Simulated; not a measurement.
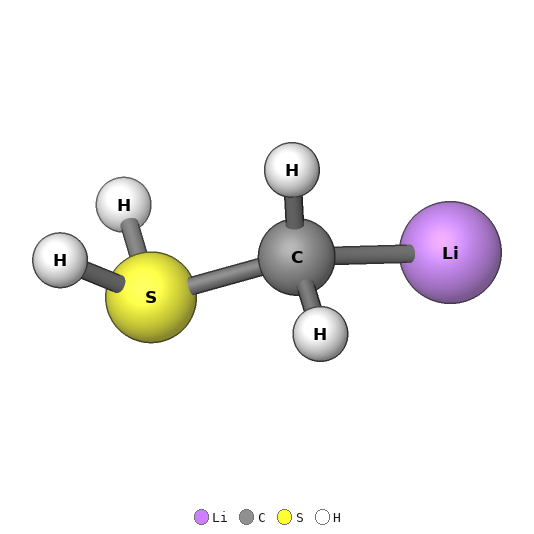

State: charge +1, singlet. The geometry was computed by an optimisation with PBE0-D4/def2-TZVP. No frequency run is at hand to confirm it as a minimum. Method: RKS B3LYP-D4/def2-TZVPP.

Estimate the dispersion correction.

Answer. −13.4 kJ/mol.

The B3LYP-D4/def2-TZVPP run behind this (7 atoms in its input) took 1.7 s of wall time on 2 threads of Arm Neoverse V2. The host was shared, and the program was a development build.
